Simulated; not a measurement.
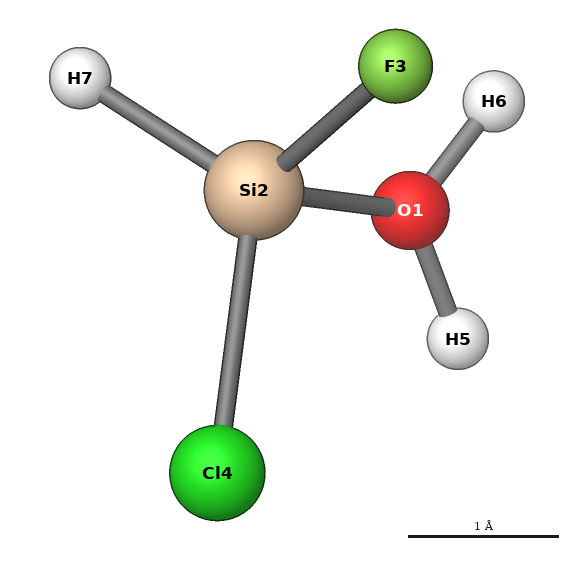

The view is orthographic, and the bar gives the scale. Charge +1, singlet. The computed structure is the end point of a PBE0-D4/def2-TZVP optimisation. No frequency run is at hand to confirm it as a minimum.

Reconstruct the coordinates (Å) as seen: x to the right, y up, z towards the viewer, origin at the mean of the atomic positions.

```xyz
7
ClFH3OSi
O    0.54  -0.01  -0.89
Si  -0.51   0.12   0.58
F    0.44   0.95   1.50
Cl  -0.75  -1.77   1.09
H    0.86  -0.87  -1.21
H    1.10   0.72  -1.20
H   -1.67   0.87   0.13
```

The PBE0-D4/def2-TZVP relaxation behind this (7 atoms in its input) took 2.2 min of wall time on 2 threads of Arm Neoverse V1. The host was shared with other jobs. The program was a development build.
